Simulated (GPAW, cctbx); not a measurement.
# How the cutoff changes the density of WO₃

WO₃, cubic, space group Pm3̄m (No. 221); a = 3.830 Å. Three structure factors of the conventional cell, by PBE in GPAW, with cutoffs from 300 eV to 750 eV on a 5 × 5 × 5 mesh. The cell and the atoms were relaxed with PBE first.

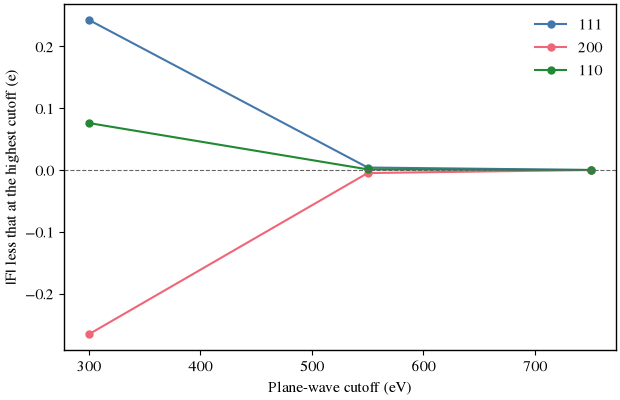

At 300 eV the worst of the three is off by 0.266 e from the last run. From 550 eV on, all three stay within 0.01 e of it. Bonding changes these structure factors by 0.84, 0.56 and 0.50 e, against which the error of the coarsest run isn't small.

Unless a measurement is named, the values are calculated.

Measured cost of the runs behind these results (WO3), on shared hosts:

| program | run | level | atoms | k-mesh | cutoff | hardware | runs | wall time |
| --- | --- | --- | --- | --- | --- | --- | --- | --- |
| GPAW | SCF and density | PBE | 4 | 5×5×5 | 550 eV | 4 MPI ranks of Arm Neoverse V1 | 1 | 7.3 s |
| cctbx | structure factors | – | – | – | – | 1 thread of Arm Neoverse V1 | 2 | 0.28 to 0.31 s each |
| GPAW | SCF and density | PBE | 4 | 5×5×5 | 300 eV | 4 MPI ranks of Arm Neoverse V1 | 1 | 5.3 s |
| GPAW | SCF and density | PBE | 4 | 5×5×5 | 750 eV | 4 MPI ranks of Arm Neoverse V1 | 1 | 8.4 s |

Each time is that of one step. Some steps read the files of earlier runs, which need not all be listed here.
